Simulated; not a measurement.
Single-point calculation of LaAs

The run: single-point calculation of LaAs (slab, 8 atoms in the cell). Method and program: DFT, PBE, plane waves, PAW, no spin polarisation.

Figures and captions count atoms from 1; the log counts them from 0 in places.

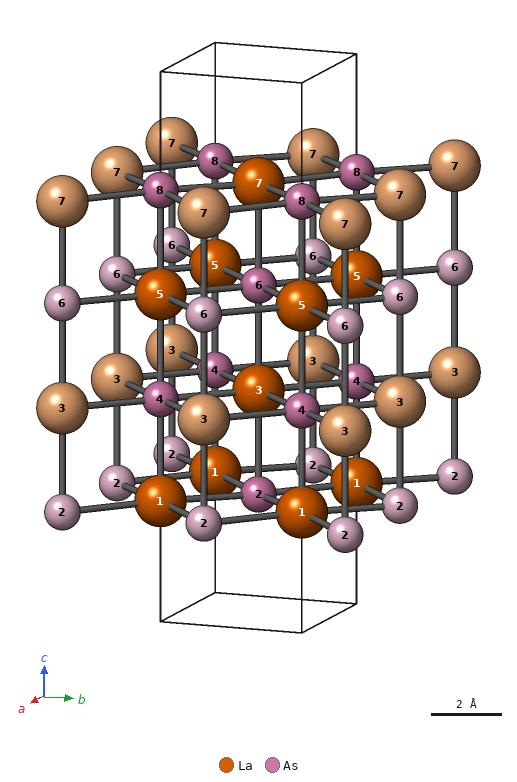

*The structure as given in the input (ball-and-stick view of the cell of the calculation, with the vacuum cut short, seen slightly off an axis; neighbours outside the cell are drawn fainter; atoms are numbered from 1 in the order of the input).*

## Results in brief

- outcome: converged
- electrons treated: 104
- free energy: −44436.1187 eV
- Fermi energy: 3.242 eV
- gap on the k-point mesh: none (metallic)
- largest force (length of the vector): 0.020 eV/Å
- hardware: 2 threads of Arm Neoverse V1, 24 GiB of memory available, shared host
- wall time: 26 s (CPU time 52 s)
- peak memory: 0.8 GiB

Settings chosen away from the usual ones: scf.n_extra_bands set to 1.

## Input file
```yaml
crystal:
  lattice:
    - [4.379877276, 0.0, 0.0]
    - [0.0, 4.379877276, 0.0]
    - [0.0, 0.0, 24.2911227679]
  atoms:
    - { symbol: La, position: [0.0, 0.0, 0.3124141426] }
    - { symbol: As, position: [0.5, 0.5, 0.309766316] }
    - { symbol: La, position: [0.5, 0.5, 0.4361689571] }
    - { symbol: As, position: [0.0, 0.0, 0.4362781431] }
    - { symbol: La, position: [0.0, 0.0, 0.5638306499] }
    - { symbol: As, position: [0.5, 0.5, 0.5637212418] }
    - { symbol: La, position: [0.5, 0.5, 0.6875859398] }
    - { symbol: As, position: [0.0, 0.0, 0.6902346097] }
basis:
  ecutwfc: 420
kpoints:
  mp_grid: { grid: [8, 8, 1] }
hamiltonian:
  xc: pbe
scf:
  occupations: { method: gaussian, width: 0.1 }
  n_extra_bands: 1
output:
  forces: true
  eigenvalues: true
efield:
  axis: 3
  dipole_correction: true
  ramp_width: 0.04
```

Launch command:
```bash
dft run input.yaml --threads 2 --pin off --max-ram 5632MiB --backend cpu --events-out ev --progress --plain --runs-dir out
```

## Log
```
scf.n_extra_bands = 1 over 52 filled bands (N_el = 104.0): the run solves 53 bands
Engine: dft, aarch64-unknown-linux-gnu
Pseudopotentials: kind: paw
Pseudopotential: La, paw, valence charge 11, recommended cutoff 420 eV (normal), La.paw
Pseudopotential: As, paw, valence charge 15, recommended cutoff 420 eV (normal), As.paw
Functional definition: PBE
  parameter kappa = 0.804
  parameter beta = 0.06672455060314922
  exchange = pbe_x(kappa = kappa, mu = beta*pi^2/3)
  correlation = pbe_c(beta = beta)
Crystal: 8 atoms, lattice volume = 465.985 Å³
Basis set: ecut = 420 eV, 9185 PW (Γ), exchange–correlation on 60×60×360 points (8 copies of the dense FFT grid, shifted against one another)
Bands: 53, of which v1, the nominal top of the filled ones, is band 52 counted from 1 (51 counted from 0)
Symmetry: 8 space group operations
k-points: 15 of 64
Non-local potential: La, projectors of the file, l = 0: 3, l = 1: 2, l = 2: 2, l = 3: 3
Non-local potential: As, projectors of the file, l = 0: 2, l = 1: 2, l = 2: 3, l = 3: 1
PAW form: soft (Blöchl's): semilocal exchange-correlation on the pseudo side does not see the compensation charge
PAW one-centre angular grid: La, 590 points (default); XC on 64 Gauss nodes
PAW one-centre angular grid: As, 590 points (default); XC on 64 Gauss nodes
Initial density: superposition of atomic densities (neutral atoms: chi_scale 0, normalization atom), corrected by the library's trained network
Initial wavefunctions: pseudopotential atomic-orbital guess
Functional: x = pbe(κ = 0.804, μ = 0.2195149727645171), c = pbe(β = 0.06672455060314922)
SCF iter   1: F=—  HF=-44436.126631 eV  |F-HF|=—  |Δ(HF+E_count)|=         —  Δρ=1.21e-3  dr2=1.72e-2  ethr=1.77e-3  p=-0.000 e·Å  D=-1.66e-6 V/Å  ΔV_dip=0.00 eV  dr2_dipole=7.43e-8  V_vac-E_F(+/−)=3.68/3.69 eV  ⟨swp⟩=6.4  Hψ=3350  notcnv=0
efield: sawtooth ramp at fractional position 0.9800 (placed from the atoms, in the widest stretch of the axis that holds none; the zero of the levels goes with the place), width 0.0400; the density the first Hamiltonian is built on has a dipole p = -0.000 e·Å; the dipole correction subtracts the counter field D = -1.66e-6 V/Å, which shifts the + side's vacuum level by +0.00 eV against the − side's; the planar-averaged density in the ramp window peaks in size at 8.4e-5 e/Å³
preconditioner: auto → LDOS  [insulator: Δε(μ)=0.302 eV  Ē_g=9.824 eV  σ=0.100 eV  W_gap=0.59  n_scr=88 (ndim 8)  ℏωp=12.9 eV  f_vac=0.459  D(μ)=0.50/eV (n_scr^D=2)  ε∞_Penn≈2.7  β→1.0]
SCF iter   2: F=—  HF=-44436.140672 eV  |F-HF|=—  |Δ(HF+E_count)|=   1.40e-2  Δρ=1.79e-3  dr2=1.55e-1  ethr=1.65e-5  p=0.000 e·Å  D=5.83e-5 V/Å  ΔV_dip=-0.00 eV  dr2_dipole=6.20e-7  V_vac-E_F(+/−)=3.89/3.89 eV  ⟨swp⟩=3.3  Hψ=2187  notcnv=0
SCF iter   3: F=—  HF=-44436.123931 eV  |F-HF|=—  |Δ(HF+E_count)|=   1.67e-2  Δρ=7.49e-4  dr2=5.36e-2  ethr=1.65e-5  p=-0.000 e·Å  D=-8.51e-6 V/Å  ΔV_dip=0.00 eV  dr2_dipole=3.40e-9  V_vac-E_F(+/−)=3.63/3.63 eV  ⟨swp⟩=3.7  Hψ=1723  notcnv=0
SCF iter   4: F=—  HF=-44436.118680 eV  |F-HF|=—  |Δ(HF+E_count)|=   5.25e-3  Δρ=2.31e-4  dr2=1.75e-3  ethr=1.65e-5  p=0.000 e·Å  D=4.55e-6 V/Å  ΔV_dip=-0.00 eV  dr2_dipole=1.78e-9  V_vac-E_F(+/−)=3.68/3.68 eV  ⟨swp⟩=2.3  Hψ=1006  notcnv=0
SCF iter   5: F=—  HF=-44436.118426 eV  |F-HF|=—  |Δ(HF+E_count)|=   2.54e-4  Δρ=9.85e-5  dr2=9.81e-5  ethr=1.68e-6  p=0.000 e·Å  D=2.36e-6 V/Å  ΔV_dip=-0.00 eV  dr2_dipole=1.68e-10  V_vac-E_F(+/−)=3.69/3.69 eV  ⟨swp⟩=2.0  Hψ=1200  notcnv=0
SCF iter   6: F=—  HF=-44436.118653 eV  |F-HF|=—  |Δ(HF+E_count)|=   2.27e-4  Δρ=3.87e-5  dr2=5.88e-6  ethr=9.44e-8  p=-0.000 e·Å  D=-3.16e-6 V/Å  ΔV_dip=0.00 eV  dr2_dipole=4.29e-10  V_vac-E_F(+/−)=3.69/3.69 eV  ⟨swp⟩=2.0  Hψ=1236  notcnv=0
SCF iter   7: F=—  HF=-44436.118659 eV  |F-HF|=—  |Δ(HF+E_count)|=   6.14e-6  Δρ=1.09e-5  dr2=7.78e-7  ethr=5.65e-9  p=0.000 e·Å  D=3.12e-6 V/Å  ΔV_dip=-0.00 eV  dr2_dipole=5.28e-10  V_vac-E_F(+/−)=3.69/3.69 eV  ⟨swp⟩=2.4  Hψ=1266  notcnv=0
SCF iter   8: F=-44436.118659 eV  HF=-44436.118659 eV  |F-HF|=4.41e-8  |Δ(HF+E_count)|=   1.36e-7  Δρ=3.19e-6  dr2=4.02e-8  ethr=9.62e-11  p=-0.000 e·Å  D=-5.60e-6 V/Å  ΔV_dip=0.00 eV  dr2_dipole=5.71e-10  V_vac-E_F(+/−)=3.69/3.69 eV  ⟨swp⟩=7.4  Hψ=4689  notcnv=0
SCF 1 converged in 8 iterations: F = -44436.118659 eV  dr2 = 4.02e-8
  greatest PAW one-centre occupation: 0.999 electrons in one spin orbital (limit 2), on the As atom at site 5 (counted from 0), in its partial waves of l = 2
SCF converged after 8 iterations
Free energy (F): -44436.118659 eV
Harris-Foulkes:  -44436.118659 eV  (|F-HF|=4.41e-8)
Internal energy: -44436.116187 eV  (E = F + TS)
E sigma→0 (E₀):  -44436.117423 eV
Entropy (-TS):   -0.002473 eV (-0.309 meV/atom)
Fermi energy:    3.241806 eV
Dipole field:    D = 0.000015 V/Å  (p = 0.000040 e·Å, saw-weighted, corrected)
Work function:   Φ+ = 3.6938 eV   Φ− = 3.6942 eV
Levels:          The Fermi level and band energies are counted from a zero that moves with the ramp; work functions are not
--- Per-component energies (eV) ---
  E_band       = -1776.068524
  E_kinetic    = 1175.909341
  E_local      = -62123.163496  (includes V_loc(G=0)·N_el)
  E_nonlocal   = -2299.443935
  E_hartree    = 30852.557938
  E_xc         = -873.332267
  E_vxc        = -905.892860  (∫ρ·V_xc dr)
  E_paw        = -29008.067710  (= ΣΔE_a)
  E_vpaw       = 671.404623  (= ΣTr[D̂ρ^β])
  E_aug_tail   = 0.000035  (compensation charges beyond the density's cutoff)
  E_efield     = 0.000000  (sawtooth field / dipole correction)
  E_vefield    = 0.000000  (∫n·V_field dr)
  E_ewald      = 17839.423906
  E_smearing   = -0.002473  (= −TS)
  E_closure    = -0.000000  (closes the sum)
  Σ components = -44436.118659   (vs F -44436.118659, Δ=0.00e0)
--- Forces (eV/Å), atoms counted from 1 ---
  atom   1  La    -0.00000000     0.00000000     0.00628548
  atom   2  As     0.00000000     0.00000000    -0.00769798
  atom   3  La    -0.00000000     0.00000000     0.00661118
  atom   4  As     0.00000000     0.00000000    -0.01979804
  atom   5  La    -0.00000000     0.00000000    -0.00653210
  atom   6  As    -0.00000000     0.00000000     0.01994688
  atom   7  La     0.00000000     0.00000000    -0.00634665
  atom   8  As     0.00000000     0.00000000     0.00746084
  max |Σ_I F_I| component: 7.04e-5 eV/Å
--- Band table (eV; the first three rows and the last of 15) ---
  k-point 0: bands = ["-30.8812", "-30.8789", "-30.8785", "-30.8784", "-30.8680", "-30.8679", "-30.8666", "-30.8666", "-30.8663", "-30.8663", "-30.6953", "-30.6953", "-30.6821", "-30.6821", "-30.6821", "-30.6821", "-30.6808", "-30.6808", "-30.6702", "-30.6702", "-29.2538", "-29.2537", "-28.9749", "-28.9496", "-13.1294", "-13.1294", "-12.8480", "-12.8480", "-12.8450", "-12.8450", "-12.8252", "-12.6552", "-12.6552", "-12.6338", "-12.5825", "-12.5825", "-6.5673", "-6.3107", "-6.1398", "-6.0623", "1.3543", "1.5072", "2.2128", "2.5454", "2.8122", "2.8122", "2.8747", "2.8747", "3.1065", "3.1387", "3.1387", "3.2264", "3.2264"]
  k-point 1: bands = ["-30.8810", "-30.8788", "-30.8786", "-30.8784", "-30.8680", "-30.8679", "-30.8666", "-30.8666", "-30.8663", "-30.8663", "-30.6951", "-30.6950", "-30.6821", "-30.6821", "-30.6821", "-30.6821", "-30.6809", "-30.6809", "-30.6701", "-30.6701", "-29.2523", "-29.2523", "-28.9726", "-28.9492", "-13.1328", "-13.1255", "-12.9246", "-12.8987", "-12.8403", "-12.8379", "-12.7976", "-12.7151", "-12.6474", "-12.6157", "-12.6080", "-12.5798", "-6.4540", "-6.2157", "-6.0382", "-5.9650", "1.2795", "1.4108", "2.1312", "2.2148", "2.4002", "2.4329", "2.5418", "2.5846", "2.6459", "2.6486", "2.8382", "2.8874", "3.6740"]
  k-point 2: bands = ["-30.8803", "-30.8787", "-30.8786", "-30.8786", "-30.8679", "-30.8678", "-30.8666", "-30.8665", "-30.8664", "-30.8663", "-30.6945", "-30.6945", "-30.6821", "-30.6821", "-30.6821", "-30.6821", "-30.6810", "-30.6810", "-30.6700", "-30.6700", "-29.2488", "-29.2488", "-28.9666", "-28.9486", "-13.1478", "-13.1239", "-13.0411", "-13.0121", "-12.8277", "-12.8217", "-12.8205", "-12.8012", "-12.6566", "-12.6273", "-12.6022", "-12.5746", "-6.1706", "-5.9849", "-5.7825", "-5.7235", "0.9399", "0.9887", "1.5005", "1.5888", "1.8533", "1.8962", "2.0246", "2.0416", "2.1830", "2.2885", "2.3025", "2.4018", "4.4116"]
  k-point 14: bands = ["-30.8824", "-30.8823", "-30.8784", "-30.8783", "-30.8673", "-30.8673", "-30.8667", "-30.8667", "-30.8663", "-30.8663", "-30.6935", "-30.6935", "-30.6856", "-30.6856", "-30.6822", "-30.6822", "-30.6822", "-30.6822", "-30.6695", "-30.6695", "-29.2278", "-29.2278", "-28.9377", "-28.9375", "-13.0632", "-13.0632", "-13.0464", "-13.0464", "-13.0368", "-13.0368", "-12.8516", "-12.8516", "-12.7462", "-12.7462", "-12.7148", "-12.7147", "-6.2495", "-6.2494", "-5.9221", "-5.9221", "1.8198", "1.8199", "1.9270", "1.9270", "2.0453", "2.0453", "2.3473", "2.3473", "2.7370", "2.7370", "2.8530", "2.8530", "3.5347"]
```
